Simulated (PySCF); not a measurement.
**NMR shielding calculation of C5H10**

System: C5H10 (Cyclopropane, 1,1-dimethyl-), SMILES CC1(C)CC1.
Method: GIAO PBE0/pcSseg-1 NMR shielding, non-relativistic, gas phase (PySCF 2.14.0).

The geometry comes from this level: GFN2-xTB, MD frame at 4081.5 fs, 600 K. Figures and captions count atoms from 1; the log counts them from 0 in places.

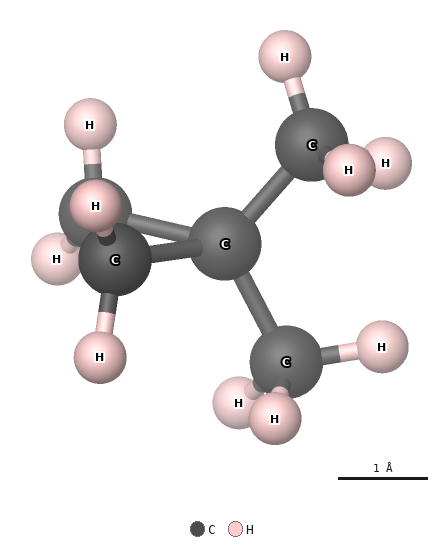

**Figure 1.** The structure as given in the input (ball-and-stick view, seen on its broad side). Bond lengths as drawn: C–C 1.48 to 1.62 Å and C–H 1.00 to 1.13 Å.

The input:
```
{"job": {"kind": "nmr", "xc": "PBE0", "basis": "pcSseg-1", "pop": false}, "charge": 0, "multiplicity": 1}
C     -7.152492     2.282956    -2.771893
C     -6.951834     0.921577    -2.162384
C     -8.268161     0.146114    -2.066587
C     -5.650657     0.641088    -1.377046
C     -5.767745    -0.065430    -2.668617
H     -8.085496     2.631683    -2.517903
H     -7.411975     1.969278    -3.801761
H     -6.435191     3.053984    -2.592994
H     -8.284350    -0.682166    -2.736682
H     -9.075150     0.787395    -2.456907
H     -8.260704    -0.270410    -1.064666
H     -5.738844     0.205974    -0.483369
H     -5.086479     1.480810    -1.457635
H     -5.076951     0.136638    -3.425983
H     -6.162870    -1.127470    -2.623255
```

The first line tells a small driver script what to run in PySCF; the rest is the geometry in Å.

Machine: 1 CPU thread, shared host.

Run as:
```bash
OMP_NUM_THREADS=1 python <driver script> task.json out
```

Log:
```
coarse grid: 11632 points
cycle   1  E = -196.1171225861  dE =  5.690e-01  |g| = 4.085e-01  |ddm| = 3.277e+00
cycle   2  E = -196.1154636485  dE =  1.659e-03  |g| = 4.304e-01  |ddm| = 7.505e-01
cycle   3  E = -196.1634934126  dE = -4.803e-02  |g| = 2.283e-02  |ddm| = 3.923e-01
cycle   4  E = -196.1635589534  dE = -6.554e-05  |g| = 1.496e-02  |ddm| = 3.385e-02
cycle   5  E = -196.1636098170  dE = -5.086e-05  |g| = 2.838e-03  |ddm| = 1.462e-02
cycle   6  E = -196.1636115566  dE = -1.740e-06  |g| = 7.001e-04  |ddm| = 2.577e-03
final grid: 109760 points
cycle   7  E = -196.1952002089  dE = -3.794e-05  |g| = 7.611e-03  |ddm| = 2.938e-02
cycle   8  E = -196.1951974630  dE =  2.746e-06  |g| = 8.337e-03  |ddm| = 1.421e-02
cycle   9  E = -196.1952152698  dE = -1.781e-05  |g| = 4.786e-04  |ddm| = 7.609e-03
cycle  10  E = -196.1952153125  dE = -4.269e-08  |g| = 2.129e-04  |ddm| = 5.972e-04
cycle  11  E = -196.1952153226  dE = -1.013e-08  |g| = 4.552e-05  |ddm| = 1.850e-04
cycle  12  E = -196.1952153231  dE = -4.421e-10  |g| = 1.695e-05  |ddm| = 5.484e-05
```

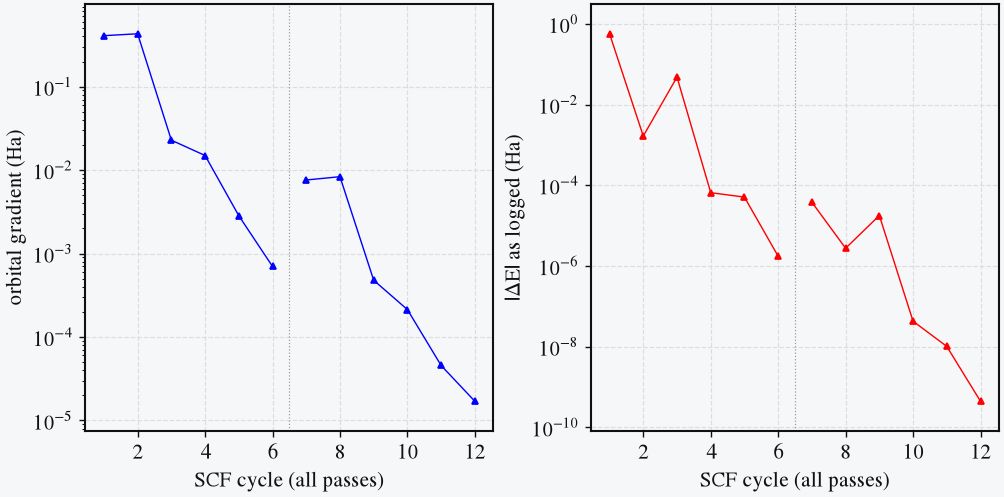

**Figure 2.** Convergence of the self-consistent field: orbital gradient and size of the energy change against the SCF cycle. The dotted line marks the change from a coarse to the final integration grid. The first 6 cycles use a coarse grid, the final grid takes over at cycle 7, and the field converges after 12 cycles in all.

```
converged SCF energy = -196.1952153231

GIAO shielding tensors (ppm)
atom      isotropic    diamagn.    paramagn.     s11        s22        s33       span
  0 C      164.554     224.099     -59.545    127.025    163.804    202.833     75.808
  1 C      172.807     278.100    -105.293    137.918    148.350    232.155     94.237
  2 C      158.561     251.269     -92.708    116.103    160.702    198.878     82.775
  3 C      166.768     229.956     -63.188    141.889    176.350    182.067     40.178
  4 C      159.239     248.806     -89.567    113.491    172.425    191.800     78.309
  5 H       32.178      27.817       4.361     27.848     30.955     37.731      9.883
  6 H       28.771      24.469       4.301     22.791     27.691     35.829     13.038
  7 H       31.287      24.876       6.411     25.851     28.742     39.269     13.418
  8 H       30.589      27.959       2.630     24.549     30.475     36.742     12.194
  9 H       29.942      26.391       3.551     25.302     28.831     35.693     10.390
 10 H       29.655      26.042       3.613     24.589     27.506     36.871     12.282
 11 H       32.517      32.187       0.331     27.938     29.123     40.491     12.553
 12 H       33.100      34.762      -1.662     27.451     30.074     41.775     14.324
 13 H       31.371      36.457      -5.086     26.466     28.972     38.675     12.209
 14 H       30.782      35.795      -5.013     24.984     29.294     38.067     13.083
```

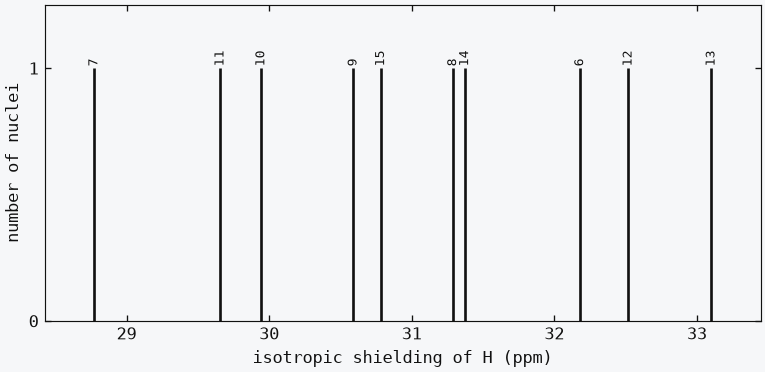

**Figure 3.** Isotropic shieldings of the hydrogen nuclei in this fixed geometry, labelled by atom number; shielding grows to the right, so chemical shift grows to the left. The least shielded is H7 (28.8 ppm), the most shielded H13 (33.1 ppm).

Key numbers:

```json
{"quantity": "outcome", "value": "converged"}
{"quantity": "total energy", "value": "−196.195215 hartree"}
{"quantity": "HOMO", "value": "−6.58 eV"}
{"quantity": "LUMO", "value": "1.58 eV"}
{"quantity": "dipole moment", "value": "0.25 D"}
{"quantity": "isotropic shielding, C", "value": "158.6 to 172.8 ppm"}
{"quantity": "isotropic shielding, H", "value": "28.8 to 33.1 ppm"}
{"quantity": "wall time", "value": "10 s"}
{"quantity": "peak memory", "value": "0.65 GiB"}
```

Hardware used: one thread of Arm Neoverse V1. The machine was shared with other jobs.
